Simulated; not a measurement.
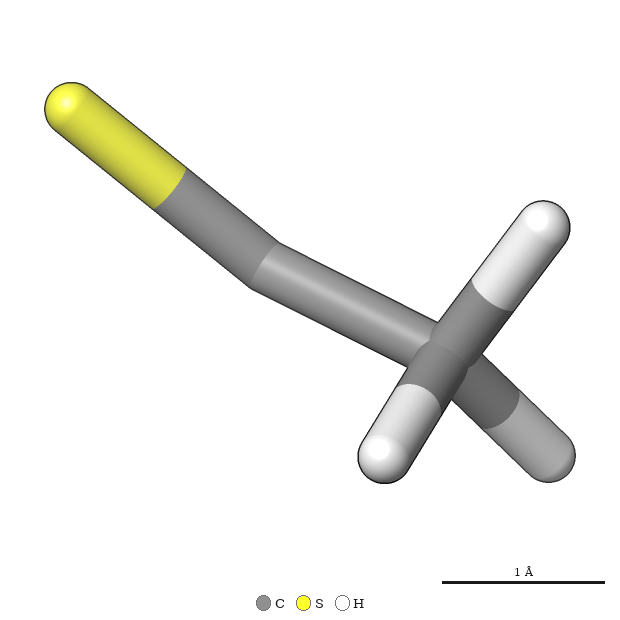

The picture shows the input geometry.

The calculation was set up as follows.

```yaml
crystal:
  periodic: [false, false, false]
  atoms:
    - {symbol: C, position_ang: [-0.346380, 0.309820, -0.233500]}
    - {symbol: C, position_ang: [0.206870, -0.890160, 0.383440]}
    - {symbol: S, position_ang: [1.579630, -1.298300, 1.037820]}
    - {symbol: H, position_ang: [-1.386870, 0.160740, -0.523040]}
    - {symbol: H, position_ang: [0.233690, 0.564840, -1.123230]}
    - {symbol: H, position_ang: [-0.286940, 1.153060, 0.458510]}
basis:
  gaussian: {orbitals: def2-TZVP}
magnetization: {spin_polarized: true, initial_magnetization: 1}
hamiltonian: {xc: pbe0, dispersion: d4}
relax: {f_tol: 0.005, max_steps: 200}
```

It was started with:

```sh
dft run in.yaml --threads 2 --pin off --events-out ev --progress --plain --max-ram 4352MiB
```

Output (its end):

```
mean field -12950.91382680 eV, -475.9373046903 hartree, gradient 2.2e-5 eV, S^2 0.757503; 3 other end points of the search recorded, 0 dependent functions left out
the calculation of the forces begins
reference -12950.91385120 eV, -475.9373055870 hartree; 16, 15 occupied and 101, 102 virtual orbitals, 763 factors
Total energy: -12950.98930184 eV, -475.9400783469 hartree
Atom 0 at    -0.297225     0.331233    -0.259800 Å, force     0.000276    -0.000115    -0.000106 eV/Å
Atom 1 at     0.431543    -0.868343     0.146867 Å, force     0.000027     0.000311     0.000110 eV/Å
Atom 2 at     1.367816    -1.358096     1.294827 Å, force    -0.000304     0.000152    -0.000321 eV/Å
Atom 3 at    -1.361188     0.091345    -0.353921 Å, force    -0.000087    -0.000066     0.000221 eV/Å
Atom 4 at     0.032930     0.631144    -1.259556 Å, force     0.000128    -0.000058     0.000314 eV/Å
Atom 5 at    -0.173876     1.172716     0.431584 Å, force    -0.000039    -0.000223    -0.000217 eV/Å
Dipole moment:    -0.222554     0.330476    -0.145588 e Å
```

Cost: the PBE0-D4/def2-TZVP relaxation behind this (6 atoms in its input) needed 42 s of wall time on 2 threads of Arm Neoverse V1. The host was shared, and the program was a development build.
